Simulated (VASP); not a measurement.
# From one sheet to two: 1T-CdCl2 monolayer, part 3 of 6

Aim: relax 1T-CdCl2 monolayer, place its levels against the vacuum, then find how two sheets stack and bind.

VASP 6.6.1, plane waves and PAW; the level of theory is named at each step.

So far. Step 2 (Relaxing the monolayer): The run ended after 6 ionic steps, 0.041 eV below its first step, once forces and stress met EDIFFG = -0.015. Step 3 (A second relaxation): The run ended after 2 ionic steps, 0.000 eV below its first step, once forces and stress met EDIFFG = -0.015.

## (4) Vacuum level and density of states

Level of this step: optB86b-vdW; plane waves and PAW (Cd, Cl) (VASP).

A static run writes the electrostatic potential without exchange and correlation (LVHAR), which is flat in the vacuum and gives the level to count from. The dipole correction cancels the field that unlike faces would set up across the vacuum.

The input, INCAR:

```
SYSTEM = CdCl2
PREC = Normal
ENCUT = 360
EDIFF = 1E-06
NELM = 120
ISMEAR = 0
SIGMA = 0.03
LREAL = .FALSE.
ALGO = Fast
GGA = MK
AGGAC = 0
LUSE_VDW = .TRUE.
PARAM1 = 0.1234
PARAM2 = 1
LASPH = .TRUE.
NBANDS = 19
LORBIT = 11
LWAVE = .FALSE.
LCHARG = .TRUE.
IDIPOL = 3
LDIPOL = .TRUE.
DIPOL = 0.5 0.5 0.5
LVHAR = .TRUE.
LVACPOTAV = .TRUE.
NEDOS = 1500
LELF = .TRUE.
```

The input, POSCAR:

```
CdCl2
1.0
    3.8153880003      0.0000000000      0.0000000000
   -1.9076940002      3.3042229336      0.0000000000
    0.0000000000      0.0000000000     22.0000000000
Cd Cl
1 2
Direct
    0.0000000000      0.0000000000      0.5000000000
    0.3333333333      0.6666666667      0.4329108647
    0.6666666667      0.3333333333      0.5670891353
```

The input, KPOINTS:

```
Automatic mesh
0
Gamma
9 9 1
0 0 0
```

The input, KPOINTS_OPT:

```
Line mode
14
Line-mode
Reciprocal
  0.00000000   0.00000000   0.00000000 GAMMA
  0.50000000   0.00000000   0.00000000 M

  0.50000000   0.00000000   0.00000000 M
  0.33333333   0.33333333   0.00000000 K

  0.33333333   0.33333333   0.00000000 K
  0.00000000   0.00000000   0.00000000 GAMMA
```

PAW data sets: Cd and Cl (PBE family, release 64).

The run is started by

```sh
$ mpirun -np 4 vasp_std
```

The program printed:

```text
[banner, memory and clock lines left out]
running    4 mpi-ranks, on    1 nodes
 distrk:  each k-point on    4 cores,    1 groups
 distr:  one band on    1 cores,    4 groups

 POSCAR found type information on POSCAR CdCl
 POSCAR found :  2 types and       3 ions
 [... a notice as in an earlier step ...]

 [... a notice as in an earlier step ...]

 LDA part: xc-table for (Slater+PW92), standard interpolation
|                                                                             |
|           W    W    AA    RRRRR   N    N  II  N    N   GGGG   !!!           |
|           W    W   A  A   R    R  NN   N  II  NN   N  G    G  !!!           |
|           W    W  A    A  R    R  N N  N  II  N N  N  G       !!!           |
|           W WW W  AAAAAA  RRRRR   N  N N  II  N  N N  G  GGG   !            |
|           WW  WW  A    A  R   R   N   NN  II  N   NN  G    G                |
|           W    W  A    A  R    R  N    N  II  N    N   GGGG   !!!           |
|                                                                             |
|     The number of bands has been changed from the values supplied in        |
|     The orbitals not found in the WAVECAR file will be initialized with     |
|     random numbers, which is usually adequate. For correlated               |
|     calculations, however, you should redo the groundstate calculation.     |
|     I found NBANDS = 19. Now, NBANDS = 20.                                  |
|                                                                             |

 POSCAR, INCAR and KPOINTS ok, starting setup
 FFT: planning ... GRIDC
 FFT: planning ... GRID_SOFT
 FFT: planning ... GRID
 WAVECAR not read
 entering main loop
       N       E                     dE             d eps       ncg     rms          rms(c)
DAV:   1     0.197591984616E+03    0.19759E+03   -0.79603E+03   488   0.725E+02
DAV:   2     0.201063126727E+02   -0.17749E+03   -0.17032E+03   664   0.202E+02
DAV:   3    -0.123014732864E+01   -0.21336E+02   -0.21258E+02   564   0.771E+01
DAV:   4    -0.164799446567E+01   -0.41785E+00   -0.41760E+00   608   0.118E+01
DAV:   5    -0.165438328297E+01   -0.63888E-02   -0.63884E-02   644   0.145E+00    0.772E+00
RMM:   6    -0.105560566994E+01    0.59878E+00   -0.10577E+00   511   0.522E+00    0.666E+00
RMM:   7    -0.101871643956E+01    0.36889E-01   -0.42368E-01   580   0.300E+00    0.228E+00
RMM:   8    -0.101004516494E+01    0.86713E-02   -0.37839E-02   598   0.119E+00    0.745E-01
RMM:   9    -0.101147462777E+01   -0.14295E-02   -0.83405E-03   596   0.601E-01    0.197E-01
RMM:  10    -0.101180786167E+01   -0.33323E-03   -0.11259E-03   617   0.226E-01    0.944E-02
RMM:  11    -0.101320696854E+01   -0.13991E-02   -0.12784E-03   610   0.226E-01    0.746E-02
RMM:  12    -0.101325360240E+01   -0.46634E-04   -0.26012E-04   610   0.956E-02    0.241E-02
RMM:  13    -0.101362329918E+01   -0.36970E-03   -0.20628E-04   625   0.705E-02    0.148E-02
RMM:  14    -0.101411839708E+01   -0.49510E-03   -0.32619E-04   643   0.627E-02    0.103E-02
RMM:  15    -0.101429929328E+01   -0.18090E-03   -0.16593E-04   615   0.389E-02    0.939E-03
RMM:  16    -0.101435357697E+01   -0.54284E-04   -0.43628E-05   571   0.233E-02    0.334E-03
RMM:  17    -0.101438149000E+01   -0.27913E-04   -0.71376E-06   529   0.125E-02    0.407E-03
RMM:  18    -0.101442085551E+01   -0.39366E-04   -0.60558E-06   539   0.173E-02    0.264E-03
RMM:  19    -0.101442711612E+01   -0.62606E-05   -0.14898E-06   498   0.725E-03    0.588E-04
RMM:  20    -0.101443182157E+01   -0.47054E-05   -0.40581E-07   476   0.440E-03    0.685E-04
RMM:  21    -0.101443207062E+01   -0.24905E-06   -0.10415E-07   408   0.215E-03
|                                                                             |
|           W    W    AA    RRRRR   N    N  II  N    N   GGGG   !!!           |
|           W    W   A  A   R    R  NN   N  II  NN   N  G    G  !!!           |
|           W    W  A    A  R    R  N N  N  II  N N  N  G       !!!           |
|           W WW W  AAAAAA  RRRRR   N  N N  II  N  N N  G  GGG   !            |
|           WW  WW  A    A  R   R   N   NN  II  N   NN  G    G                |
|           W    W  A    A  R    R  N    N  II  N    N   GGGG   !!!           |
|                                                                             |
|     Did not find any points to average over, which means that no vacuum     |
|     field-free region was found. Please increase the size of  your cell     |
|     in the dimension of the dipole correction to obtain accurate            |
|     workfunction values.                                                    |
|                                                                             |

   1 F= -.10144321E+01 E0= -.10144321E+01  d E =-.326123E-11
 Start KPOINTS_OPT (optional k-point list driver)
k-point batch [1-12\42]
       N       E                     dE             ncg
DAV:   1    -0.111823207683E+04   -0.40801E+04      496
DAV:   2    -0.314888406502E+04   -0.20307E+04      680
DAV:   3    -0.340391228681E+04   -0.25503E+03      560
DAV:   4    -0.340876423688E+04   -0.48520E+01      588
DAV:   5    -0.340885445339E+04   -0.90217E-01      640
DAV:   6    -0.340885589979E+04   -0.14464E-02      600
DAV:   7    -0.340885595147E+04   -0.51677E-04      668
DAV:   8    -0.340885595349E+04   -0.20206E-05      588
DAV:   9    -0.340885595356E+04   -0.71117E-07      380
[...]
k-point batch [37-42\42]
       N       E                     dE             ncg
DAV:   1     0.268607116619E+04   -0.10130E+04      256
DAV:   2     0.174240207714E+04   -0.94367E+03      348
DAV:   3     0.161680819821E+04   -0.12559E+03      276
DAV:   4     0.161447865910E+04   -0.23295E+01      276
DAV:   5     0.161442716502E+04   -0.51494E-01      312
DAV:   6     0.161442627711E+04   -0.88791E-03      284
DAV:   7     0.161442625153E+04   -0.25578E-04      320
DAV:   8     0.161442625053E+04   -0.10014E-05      280
DAV:   9     0.161442625049E+04   -0.35686E-07      180
```

It took 47 s on 4 MPI ranks of AMD EPYC 7R43, shared host; peak memory 0.87 GiB.

Parts of OUTCAR (step 4):

```text
  LATTYP: Found a hexagonal cell.
 ALAT       =     3.8153880003
 C/A-ratio  =     5.7661239167

The static configuration has the point symmetry D_3d.

 Found     12 irreducible k-points:

   k-points           NKPTS =     12   k-points in BZ     NKDIM =     12   number of bands    NBANDS=     20

   NELECT =      26.0000    total number of electrons

 E-fermi :  -5.8902

 k-point     1 :       0.0000    0.0000    0.0000
  band No.  band energies     occupation
    ...
      9      -6.7624      2.00000
     10      -6.5491      2.00000
     11      -6.5491      2.00000
     12      -6.0199      2.00000
     13      -6.0199      2.00000
     14      -2.1329      0.00000
     15       0.2094      0.00000
     16       1.2158      0.00000
     17       1.2419      0.00000
     18       1.8681      0.00000
    ...

 k-point     2 :       0.1111    0.0000    0.0000
  band No.  band energies     occupation
    ...
      9      -6.8490      2.00000
     10      -6.7021      2.00000
     11      -6.6404      2.00000
     12      -6.2884      2.00000
     13      -6.0401      2.00000
     14      -1.8118      0.00000
     15       0.5985      0.00000
     16       1.3144      0.00000
     17       1.4236      0.00000
     18       1.9894      0.00000
    ...

Total vdW correction in eV:      5.4742802

  Total        0.0169290      0.0169290     -0.1939827     -0.0000000      0.0000000      0.0000000
  in kB        0.0977938      0.0977938     -1.1205800     -0.0000000      0.0000000      0.0000000
  external PRESSURE =      -0.3083308 kB  Pullay stress =       0.0000000 kB

  energy-cutoff  :      360.00
  volume of cell :      277.35
      direct lattice vectors                 reciprocal lattice vectors
     3.815388000  0.000000000  0.000000000     0.262096542  0.151321509  0.000000000
    -1.907694000  3.304222934  0.000000000     0.000000000  0.302643018  0.000000000
     0.000000000  0.000000000 22.000000000     0.000000000  0.000000000  0.045454545

 POSITION                                       TOTAL-FORCE (eV/Angst)
 -----------------------------------------------------------------------------------
      0.00000      0.00000     11.00000         0.000000      0.000000      0.000000
     -0.00000      2.20282      9.52404         0.000000      0.000000      0.013430
      1.90769      1.10141     12.47596        -0.000000     -0.000000     -0.013430
 -----------------------------------------------------------------------------------
    total drift:                               -0.000000     -0.000000      0.000000

  FREE ENERGIE OF THE ION-ELECTRON SYSTEM (eV)
  ---------------------------------------------------
  free  energy   TOTEN  =        -1.0144320706 eV

  energy  without entropy=       -1.0144320706  energy(sigma->0) =       -1.01443207

Total vdW correction in eV:      5.4742754

 vacuum level on the upper side and lower side of the slab         2.047         2.047

[... 6 parts as in an earlier step ...]

[... 6 further parts left out ...]
```

Numbers from this step:

| Quantity | Value |
| --- | --- |
| electronic cycles | 21 |
| Fermi energy | -5.890 eV |
| least gap on mesh and path | 3.887 eV |
| least direct gap on mesh and path | 3.887 eV |
| vacuum levels | 2.047, 2.047 eV |
| ionisation potentials of the upper and lower face | 8.067, 8.067 eV |
| electron affinities of the upper and lower face | 4.180, 4.180 eV |

The electronic bands at the labelled points (eV, zero at the valence-band top; v1 is the highest filled band, c1 the lowest empty one):

```csv
point,v4,v3,v2,v1,c1,c2,c3,c4
Γ,-0.53,-0.53,0.00,0.00,3.89,6.23,7.24,7.26
M,-1.35,-1.31,-0.23,-0.10,4.71,7.00,9.24,9.25
K,-2.01,-1.75,-0.35,-0.35,5.24,8.39,8.40,9.82
Γ,-0.53,-0.53,0.00,0.00,3.89,6.23,7.24,7.26
```

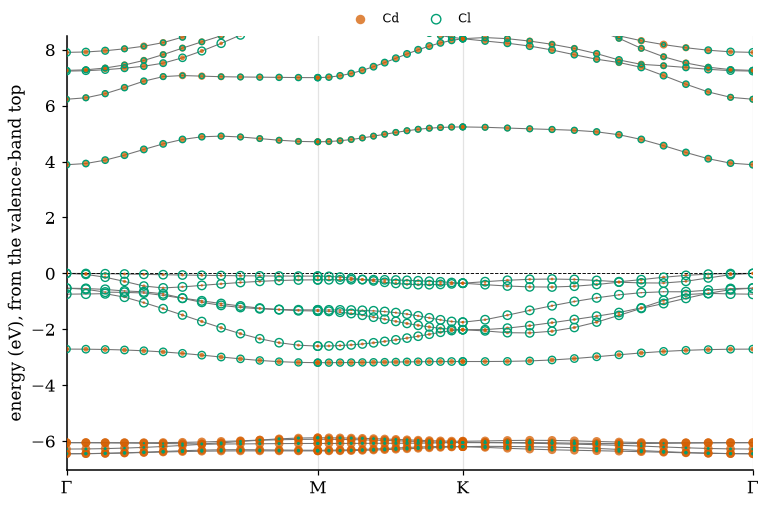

Electronic bands along the path; dots are coloured as in the legend, and their area grows with the weight.

Zero at the Fermi level. The planar average of the electrostatic potential by height:

```csv
height (Å),planar average of the electrostatic potential (eV)
0,7.94
1,7.94
2,7.94
3,7.94
4,7.94
5,7.94
6,7.94
7,7.93
8,7.71
9,1.01
10,-2.78
11,-0.446
12,-2.78
13,1.01
14,7.71
15,7.93
16,7.94
17,7.94
18,7.94
19,7.94
20,7.94
21,7.94
```

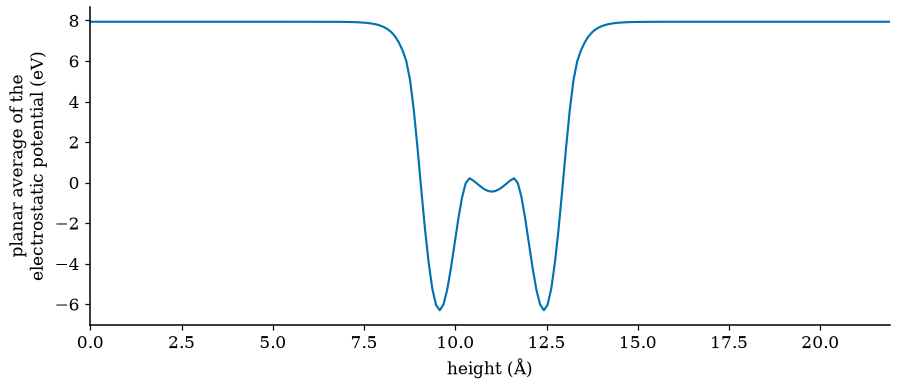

Planar average of the electrostatic potential, plotted against height.

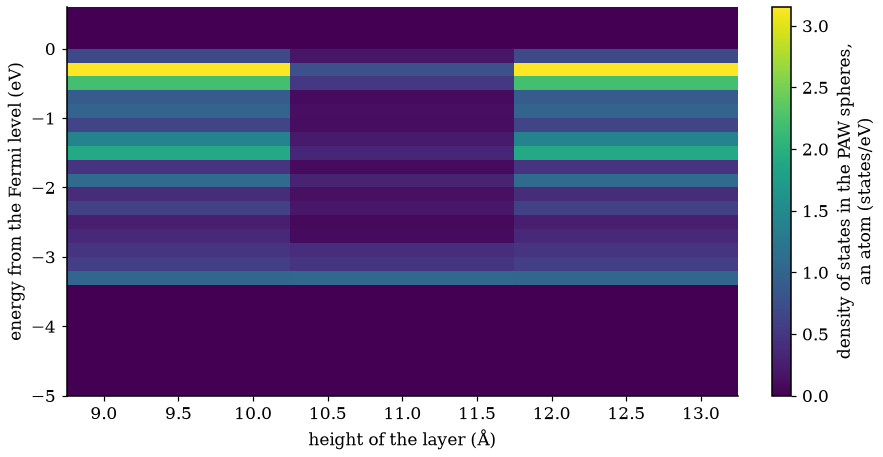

Density of states in the PAW spheres, an atom over height of the layer and energy from the Fermi level.

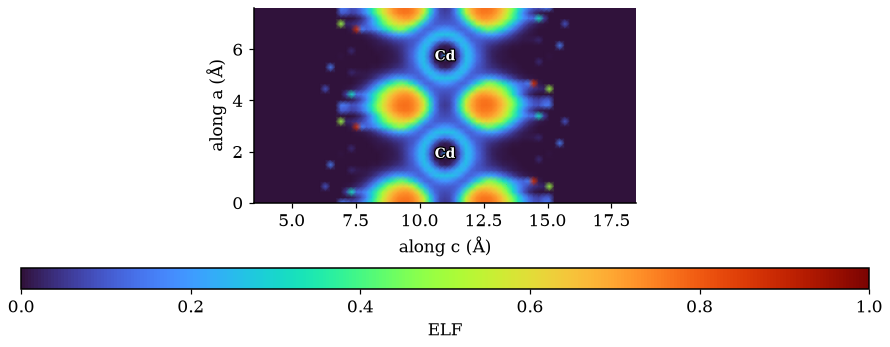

ELF in the ca plane at fractional y = 0.000, with atoms of Cd within 0.2 Å of it. It is the smooth field of the valence electrons, not physical close to the nuclei. The map starts off the cell's origin, so that atoms lie inside it. The far vacuum is left out of the map.

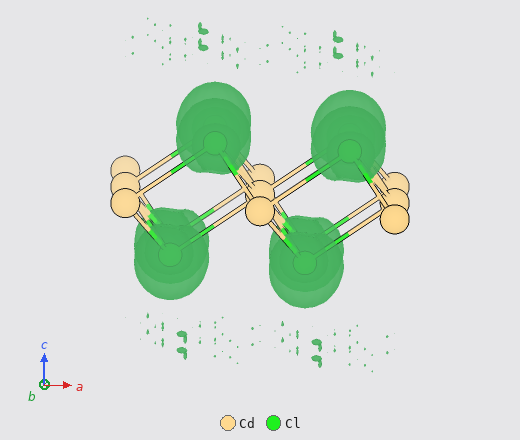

Surface of ELF = 0.85. 2×2×1 cells are drawn.

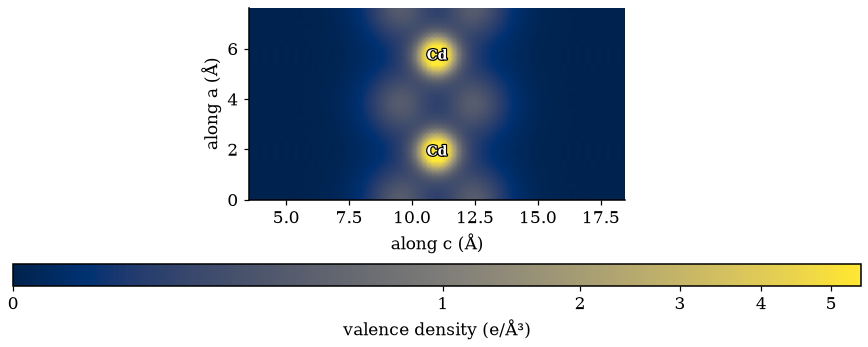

Valence density in the ca plane at fractional y = 0.000, with atoms of Cd within 0.2 Å of it. It is the smooth field of the valence electrons, not physical close to the nuclei. The map starts off the cell's origin, so that atoms lie inside it. The colour scale is stretched toward low values. The far vacuum is left out of the map.

The map of layer states is cut here 0.5 eV above the Fermi level, so it leaves out the states above that, and it starts at -5 eV, leaving out a taller peak below that would set the scale.

The vacuum level lies 8.07 eV above the highest filled level at the upper face; both faces agree, as the slab has next to no dipole.

The program found no field-free point at its default tolerance, but its printed level agrees with the flat part of the planar average.

## (5) The slab in a field, field -0.1

A field across the slab, with the atoms held, gives the electronic response: the dipole changes linearly with the field, and the energy has a linear term from the slab's own dipole and a quadratic one from its polarisability.

INCAR, as its differences from that of step 4:

```diff
@@ -18,3 +18,4 @@
 LWAVE = .FALSE.
-LCHARG = .TRUE.
+LCHARG = .FALSE.
+KPAR = 4
 IDIPOL = 3
@@ -22,5 +23,2 @@
 DIPOL = 0.5 0.5 0.5
-LVHAR = .TRUE.
-LVACPOTAV = .TRUE.
-NEDOS = 1500
-LELF = .TRUE.
+EFIELD = -0.1
```

POSCAR is that of step 4.

KPOINTS is that of step 4.

The run is started by

```sh
$ mpirun -np 4 vasp_std
```

The program printed:

```text
[... set-up lines as in an earlier step ...]
 entering main loop
       N       E                     dE             d eps       ncg     rms          rms(c)
DAV:   1     0.203485624401E+03    0.20349E+03   -0.79122E+03   472   0.756E+02
DAV:   2     0.235730924753E+02   -0.17991E+03   -0.17384E+03   606   0.211E+02
DAV:   3    -0.110457090528E+01   -0.24678E+02   -0.24584E+02   521   0.846E+01
DAV:   4    -0.165344095200E+01   -0.54887E+00   -0.54859E+00   580   0.139E+01
DAV:   5    -0.165920106585E+01   -0.57601E-02   -0.57588E-02   600   0.151E+00    0.772E+00
RMM:   6    -0.105683055361E+01    0.60237E+00   -0.11475E+00   491   0.561E+00    0.667E+00
RMM:   7    -0.102109537816E+01    0.35735E-01   -0.49896E-01   557   0.329E+00    0.226E+00
RMM:   8    -0.101134351275E+01    0.97519E-02   -0.43592E-02   569   0.131E+00    0.784E-01
RMM:   9    -0.101290927768E+01   -0.15658E-02   -0.10626E-02   580   0.684E-01    0.216E-01
RMM:  10    -0.101322427708E+01   -0.31500E-03   -0.13270E-03   584   0.260E-01    0.104E-01
RMM:  11    -0.101465650687E+01   -0.14322E-02   -0.14667E-03   567   0.261E-01    0.920E-02
RMM:  12    -0.101469847220E+01   -0.41965E-04   -0.29523E-04   584   0.112E-01    0.312E-02
RMM:  13    -0.101502101572E+01   -0.32254E-03   -0.21773E-04   578   0.765E-02    0.158E-02
RMM:  14    -0.101546960962E+01   -0.44859E-03   -0.25449E-04   598   0.602E-02    0.811E-03
RMM:  15    -0.101571759314E+01   -0.24798E-03   -0.22403E-04   594   0.483E-02    0.134E-02
RMM:  16    -0.101578498653E+01   -0.67393E-04   -0.54354E-05   551   0.312E-02    0.566E-03
RMM:  17    -0.101578851447E+01   -0.35279E-05   -0.92628E-06   492   0.134E-02    0.470E-03
RMM:  18    -0.101582175236E+01   -0.33238E-04   -0.46607E-06   494   0.138E-02    0.417E-03
RMM:  19    -0.101584432009E+01   -0.22568E-04   -0.38233E-06   485   0.137E-02    0.180E-03
RMM:  20    -0.101584611188E+01   -0.17918E-05   -0.49495E-07   419   0.367E-03    0.154E-03
RMM:  21    -0.101585267802E+01   -0.65661E-05   -0.45011E-07   429   0.556E-03    0.322E-04
RMM:  22    -0.101585299748E+01   -0.31946E-06   -0.58799E-08   326   0.173E-03
   1 F= -.10158530E+01 E0= -.10158530E+01  d E =-.820522E-11
```

Run time: 88 s. Hardware: 4 MPI ranks; peak memory 1.5 GiB.

Parts of OUTCAR (step 5):

```text
   NELECT =      26.0000    total number of electrons

 dipolmoment           0.000000      0.000000     -0.028363 electrons x Angstroem

 E-fermi :  -5.8925

 k-point     1 :       0.0000    0.0000    0.0000
  band No.  band energies     occupation
    ...
      9      -6.7624      2.00000
     10      -6.5508      2.00000
     11      -6.5507      2.00000
     12      -6.0189      2.00000
     13      -6.0189      2.00000
     14      -2.1340      0.00000
     15       0.2026      0.00000
     16       0.9334      0.00000
     17       1.4850      0.00000
     18       1.7040      0.00000
    ...

Total vdW correction in eV:      5.4742546

  Total        0.0168049      0.0168049     -0.1964316     -0.0000000      0.0000000      0.0000000
  in kB        0.0970771      0.0970771     -1.1347263     -0.0000000      0.0000000      0.0000000
  external PRESSURE =      -0.3135240 kB  Pullay stress =       0.0000000 kB

 POSITION                                       TOTAL-FORCE (eV/Angst)
 -----------------------------------------------------------------------------------
      0.00000      0.00000     11.00000        -0.000000      0.000000      0.050981
     -0.00000      2.20282      9.52404         0.000000      0.000000     -0.012538
      1.90769      1.10141     12.47596         0.000000      0.000000     -0.038443
 -----------------------------------------------------------------------------------
    total drift:                               -0.000000     -0.000000     -0.000111

  FREE ENERGIE OF THE ION-ELECTRON SYSTEM (eV)
  ---------------------------------------------------
  free  energy   TOTEN  =        -1.0158529975 eV

  energy  without entropy=       -1.0158529975  energy(sigma->0) =       -1.01585300

Total vdW correction in eV:      5.4742560

 vacuum level on the upper side and lower side of the slab         2.606         0.942

[... 8 parts as in an earlier step ...]

[... 9 further parts left out ...]
```

Numbers from this step:

```
electronic cycles              : 22
free energy (TOTEN)            : -1.016 eV
Fermi energy                   : -5.893 eV
dipole moment                  : 0, 0, -0.02836 e·Å
gap on the k-mesh              : 3.885 eV
least direct gap on the k-mesh : 3.885 eV
```

Force by atom:

```csv
atom,x (eV/Å),y (eV/Å),z (eV/Å),size
Cd1,0.0000,0.0000,0.0510,0.0510
Cl2,0.0000,0.0000,-0.0125,0.0125
Cl3,0.0000,0.0000,-0.0384,0.0384
```

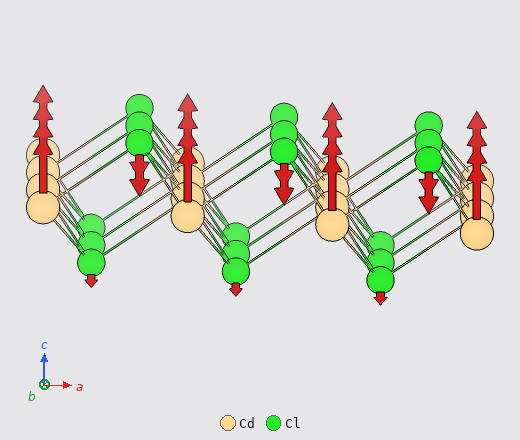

Force as arrows, the longest 0.0510 eV/Å. 3×3×1 cells are drawn. Some periodic images of atoms are drawn too.

VASP counts the dipole in electrons times Å, so a positive number points the physical dipole along −c. A positive EFIELD is likewise a physical field along −c.

Energy at zero smearing: -1.01585 eV.

(Part 3 of 6 ends here.)

[Lines on the potential files, build, host, timing and source positions are cut from VASP's logs without a mark.]

[Logs are printed without paths, hosts, clocks, repeated set-up lines and the standing remarks that a program may print on its own settings, such as how far it seeks lower states.]

[Hosts, paths, dates, database ids (printed as entryN), source tags and the programs' standing remarks are cut or masked in the printed files.]

[Runs that stopped without an error message from VASP are left out.]

[In band tables of VASP the shares of atoms and orbitals are scaled to a sum of 1 inside the atoms' spheres.]
